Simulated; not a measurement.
# CH$_{6}$O$_{2}$Si: geometry relaxation (part 2 of 2)

Continued. System: CH$_{6}$O$_{2}$Si, SMILES C=O.[SiH3]O. Method: RKS PBE0-D4/def2-TZVP.

Geometry of the input (Å):
```
C  0.2356  0.0048  -2.3535
O  -0.0632  0.9156  -1.6128
H  0.5084  -1.0208  -1.9684
H  0.2587  0.1292  -3.4748
Si -0.0666  0.0871  1.1738
O  0.0585  -0.5313  2.7419
H  -0.1552  1.5900  1.1890
H  1.1909  -0.3812  0.5075
H  -1.2772  -0.4795  0.4739
H  -0.6898  -0.3138  3.3235
```

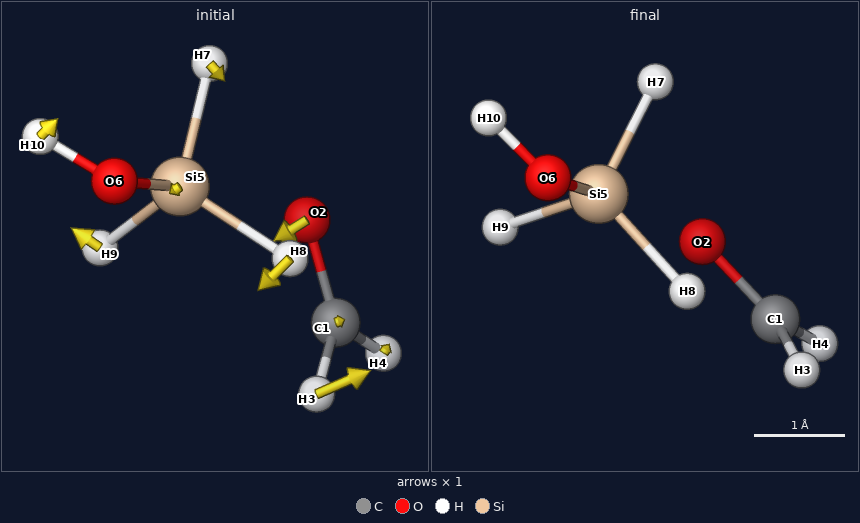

Before (left) and after (right) the relaxation, at one scale (ball-and-stick view, seen at a tilt). The yellow arrows give the displacements, at true length. Over 48 geometry steps the energy falls by 6.47 kJ/mol. The largest force component goes from 1 to 0.0018 eV/Å. The line search rejected the trial steps at points 2, 7, 9, 11, 16, 18, 23, 28 and more (counted from 0) and went back. H3 moves most after the best rigid fit: 0.69 Å. Largest moves by element: H 0.69 Å, O 0.47 Å, Si 0.16 Å, C 0.12 Å. Among the contacts that change: Si5–O6 1.690 → 1.657 Å, C1–H3 1.129 → 1.107 Å, Si5–H7 1.506 → 1.486 Å, Si5–H8 1.498 → 1.482 Å. Among the angles that change: Si5–O6–H10 114.6° → 117.3°. (Atoms are counted from 1 in the order of the input.)

```
1014 factors; their error is unknown
mean field -13099.81809249 eV, -481.4094355235 hartree, gradient 7.3e-6 eV, S^2 0.000000; 1 other end points of the search recorded, 0 dependent functions left out
the calculation of the forces begins
reference -13099.81812525 eV, -481.4094367272 hartree; 21, 21 occupied and 145, 145 virtual orbitals, 1014 factors
Total energy: -13099.93623123 eV, -481.4137770420 hartree
Atom 0 at     0.335293     0.063114    -2.365229 Å, force    -0.000042    -0.001820     0.000143 eV/Å
Atom 1 at    -0.421541     0.617443    -1.620977 Å, force    -0.000054     0.000505    -0.000106 eV/Å
Atom 2 at     1.091521    -0.656519    -1.997028 Å, force    -0.000237     0.000904    -0.000463 eV/Å
Atom 3 at     0.312607     0.245361    -3.456358 Å, force     0.000374     0.000465    -0.000020 eV/Å
Atom 4 at    -0.187892    -0.009252     1.159384 Å, force     0.001070    -0.000435    -0.001208 eV/Å
Atom 5 at     0.078630    -0.480918     2.724801 Å, force    -0.000220     0.000085     0.001392 eV/Å
Atom 6 at     0.018039     1.455657     1.021735 Å, force     0.000039     0.000084     0.000438 eV/Å
Atom 7 at     0.823254    -0.772913     0.390411 Å, force    -0.000514     0.000273    -0.000296 eV/Å
Atom 8 at    -1.568977    -0.365474     0.743377 Å, force    -0.000311    -0.000213     0.000336 eV/Å
Atom 9 at    -0.480931    -0.096397     3.399883 Å, force    -0.000105     0.000151    -0.000216 eV/Å
Dipole moment:     0.073906    -0.012405    -0.362813 e Å
```

**Trajectory as extended XYZ (Å, eV, eV/Å), 10 of the 49 frames kept, from step=1 to step=49**
```
10
Properties=species:S:1:pos:R:3:forces:R:3 step=1 energy=-13099.86917
C     0.2356    0.0048   -2.3535   -0.1348   0.4179   0.3122
O    -0.0632    0.9156   -1.6128    0.3409  -1.0330  -0.8404
H     0.5084   -1.0208   -1.9684   -0.1681   0.6313  -0.1522
H     0.2587    0.1292   -3.4748   -0.0343  -0.0063   0.6710
Si   -0.0666    0.0871    1.1738    0.0893  -0.1934   0.3971
O     0.0585   -0.5313    2.7419   -0.6665   0.5287  -0.4514
H    -0.1552    1.5900    1.1890    0.0141  -0.3824   0.0528
H     1.1909   -0.3812    0.5075   -0.2640   0.0882   0.1631
H    -1.2772   -0.4795    0.4739    0.2779   0.1144   0.2365
H    -0.6898   -0.3138    3.3235    0.5455  -0.1655  -0.3886
10
Properties=species:S:1:pos:R:3:forces:R:3 step=6 energy=-13099.92897
C     0.2424    0.0071   -2.3592    0.0250   0.0431  -0.0061
O    -0.0706    0.8893   -1.6128   -0.0146   0.0015  -0.0087
H     0.5327   -0.9939   -1.9888    0.0018  -0.0321   0.0061
H     0.2621    0.1544   -3.4561   -0.0117  -0.0069   0.0064
Si   -0.0744    0.0735    1.1723    0.0009  -0.0025   0.0066
O     0.0417   -0.5057    2.7196    0.0107   0.0002  -0.0155
H    -0.1507    1.5570    1.1798   -0.0048  -0.0169  -0.0084
H     1.1608   -0.4086    0.5116   -0.0068  -0.0021   0.0125
H    -1.2799   -0.4926    0.5078    0.0026   0.0133   0.0006
H    -0.6642   -0.2804    3.3258   -0.0030   0.0025   0.0066
10
Properties=species:S:1:pos:R:3:forces:R:3 step=12 energy=-13099.92952 accepted=F
C     0.2765    0.0207   -2.3735   -0.1543  -0.0483   0.1375
O    -0.1545    0.8566   -1.6296    0.1110  -0.1187  -0.0780
H     0.6946   -0.9394   -2.0001   -0.0057   0.1517  -0.0328
H     0.2530    0.1567   -3.4707    0.0517   0.0138  -0.0157
Si   -0.1077    0.0585    1.1760    0.0185  -0.0056  -0.0214
O     0.0467   -0.5123    2.7212   -0.0278  -0.0053   0.0687
H    -0.1161    1.5432    1.1721    0.0002   0.0029  -0.0139
H     1.0833   -0.4880    0.4833   -0.0201   0.0115  -0.0179
H    -1.3619   -0.4532    0.5608    0.0052   0.0057  -0.0006
H    -0.6139   -0.2428    3.3605    0.0211  -0.0077  -0.0260
10
Properties=species:S:1:pos:R:3:forces:R:3 step=17 energy=-13099.91197 accepted=F
C     0.2607    0.0097   -2.3669    0.8895   0.0804  -0.0149
O    -0.2130    0.8060   -1.6115   -0.2861  -0.0534   0.1057
H     0.8508   -0.8692   -2.0022   -0.4040   0.1339  -0.1168
H     0.2523    0.1784   -3.4623   -0.2056  -0.1612   0.0251
Si   -0.1303    0.0450    1.1674    0.0328  -0.0035   0.0003
O     0.0534   -0.5093    2.7186   -0.0411   0.0268  -0.0012
H    -0.0752    1.5312    1.1425   -0.0045  -0.0482  -0.0095
H     1.0143   -0.5606    0.4408   -0.0500   0.0217   0.0248
H    -1.4282   -0.4234    0.6069    0.0372   0.0206   0.0099
H    -0.5847   -0.2077    3.3668    0.0319  -0.0171  -0.0234
10
Properties=species:S:1:pos:R:3:forces:R:3 step=22 energy=-13099.93373
C     0.2976    0.0316   -2.3683    0.0272  -0.0406   0.0052
O    -0.2631    0.7727   -1.6133    0.0049  -0.0129  -0.0010
H     0.8709   -0.8469   -2.0078   -0.0320   0.0574  -0.0157
H     0.2692    0.1892   -3.4636    0.0016  -0.0024   0.0124
Si   -0.1391    0.0364    1.1680    0.0011  -0.0049   0.0022
O     0.0584   -0.5032    2.7218   -0.0119   0.0114   0.0025
H    -0.0620    1.5191    1.1228    0.0004  -0.0081  -0.0031
H     0.9841   -0.5921    0.4325   -0.0097   0.0013   0.0054
H    -1.4497   -0.4169    0.6309    0.0057   0.0056   0.0039
H    -0.5663   -0.1898    3.3768    0.0127  -0.0070  -0.0119
10
Properties=species:S:1:pos:R:3:forces:R:3 step=28 energy=-13099.93527
C     0.3183    0.0460   -2.3669   -0.1062   0.1188   0.0783
O    -0.3427    0.7025   -1.6112    0.1047  -0.1158  -0.1057
H     0.9975   -0.7502   -2.0090    0.0049  -0.0091   0.0273
H     0.2787    0.2081   -3.4605   -0.0033   0.0048  -0.0003
Si   -0.1642    0.0142    1.1631   -0.0005   0.0035   0.0037
O     0.0650   -0.4941    2.7232   -0.0050   0.0043   0.0043
H    -0.0190    1.4903    1.0765   -0.0007  -0.0092  -0.0008
H     0.9045   -0.6837    0.4088   -0.0080   0.0024   0.0050
H    -1.5128   -0.3897    0.6853    0.0065   0.0043   0.0019
H    -0.5252   -0.1432    3.3909    0.0077  -0.0040  -0.0137
10
Properties=species:S:1:pos:R:3:forces:R:3 step=33 energy=-13099.93587
C     0.3248    0.0525   -2.3702   -0.0058  -0.0060   0.0126
O    -0.3712    0.6720   -1.6177    0.0152  -0.0144  -0.0089
H     1.0279   -0.7237   -2.0096   -0.0112   0.0178  -0.0004
H     0.2958    0.2268   -3.4624    0.0021   0.0023  -0.0013
Si   -0.1730    0.0061    1.1650   -0.0022  -0.0025  -0.0124
O     0.0710   -0.4880    2.7271   -0.0078   0.0070   0.0085
H    -0.0084    1.4789    1.0578    0.0008  -0.0077   0.0028
H     0.8755   -0.7146    0.4034   -0.0071   0.0050   0.0076
H    -1.5332   -0.3832    0.7088    0.0069   0.0037   0.0056
H    -0.5093   -0.1266    3.3979    0.0091  -0.0051  -0.0140
10
Properties=species:S:1:pos:R:3:forces:R:3 step=38 energy=-13099.93406 accepted=F
C     0.3295    0.0557   -2.3697    0.2321   0.1203   0.0605
O    -0.4288    0.6070   -1.6245   -0.0352  -0.0676  -0.0417
H     1.0961   -0.6580   -1.9997   -0.1339   0.0134  -0.0474
H     0.3307    0.2637   -3.4578   -0.0647  -0.0628   0.0306
Si   -0.1917   -0.0099    1.1611    0.0024  -0.0057  -0.0029
O     0.0832   -0.4777    2.7259    0.0154  -0.0119  -0.0099
H     0.0162    1.4540    1.0185   -0.0004   0.0058  -0.0036
H     0.8138   -0.7770    0.3890    0.0034  -0.0030  -0.0040
H    -1.5757   -0.3646    0.7545   -0.0028   0.0002  -0.0028
H    -0.4734   -0.0931    3.4027   -0.0163   0.0113   0.0213
10
Properties=species:S:1:pos:R:3:forces:R:3 step=44 energy=-13099.93616
C     0.3343    0.0620   -2.3655    0.0339  -0.0175   0.0124
O    -0.4203    0.6174   -1.6199   -0.0031  -0.0015  -0.0019
H     1.0917   -0.6589   -1.9983   -0.0290   0.0227  -0.0129
H     0.3107    0.2450   -3.4566   -0.0026  -0.0026   0.0019
Si   -0.1867   -0.0076    1.1596    0.0021  -0.0019   0.0014
O     0.0794   -0.4802    2.7249    0.0007  -0.0001  -0.0024
H     0.0188    1.4573    1.0230   -0.0007   0.0018  -0.0008
H     0.8249   -0.7701    0.3904    0.0019  -0.0021  -0.0014
H    -1.5677   -0.3645    0.7441   -0.0021   0.0001  -0.0021
H    -0.4853   -0.1003    3.3983   -0.0011   0.0011   0.0058
10
Properties=species:S:1:pos:R:3:forces:R:3 step=49 energy=-13099.93620
C     0.3353    0.0631   -2.3652    0.0000  -0.0018   0.0001
O    -0.4215    0.6174   -1.6210   -0.0001   0.0005  -0.0001
H     1.0915   -0.6565   -1.9970   -0.0002   0.0009  -0.0005
H     0.3126    0.2454   -3.4564    0.0004   0.0005   0.0000
Si   -0.1879   -0.0093    1.1594    0.0011  -0.0004  -0.0012
O     0.0786   -0.4809    2.7248   -0.0002   0.0001   0.0014
H     0.0180    1.4557    1.0217    0.0000   0.0001   0.0004
H     0.8233   -0.7729    0.3904   -0.0005   0.0003  -0.0003
H    -1.5690   -0.3655    0.7434   -0.0003  -0.0002   0.0003
H    -0.4809   -0.0964    3.3999   -0.0001   0.0002  -0.0002
```

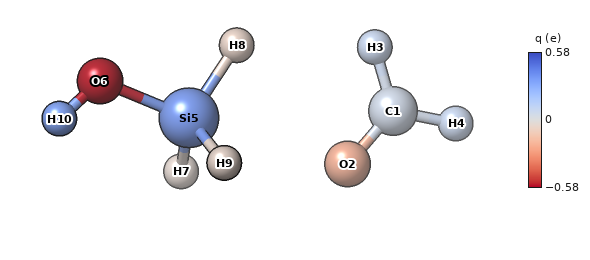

Mulliken charges, as the colour of each atom (ball-and-stick view, seen at a tilt; atoms are numbered from 1 in the order of the input; Mulliken charges depend strongly on the basis). By element: C +0.07, O −0.55 to −0.25, H −0.07 to +0.32 and Si +0.36 e.

**Summary**

- outcome: converged
- total energy: −13099.9362 eV
- mean-field energy: −13099.8181 eV
- dispersion energy: −0.1181 eV
- SCF solution under orbital rotations: stable
- largest force (length of the vector) at the end: 0.002 eV/Å
- dipole moment: 1.78 D
- wall time: 91 s (CPU time 5.5 min)
- peak memory: 0.33 GiB

Hardware used: 4 threads of Arm Neoverse V2. The host was shared, and the program was a development build.
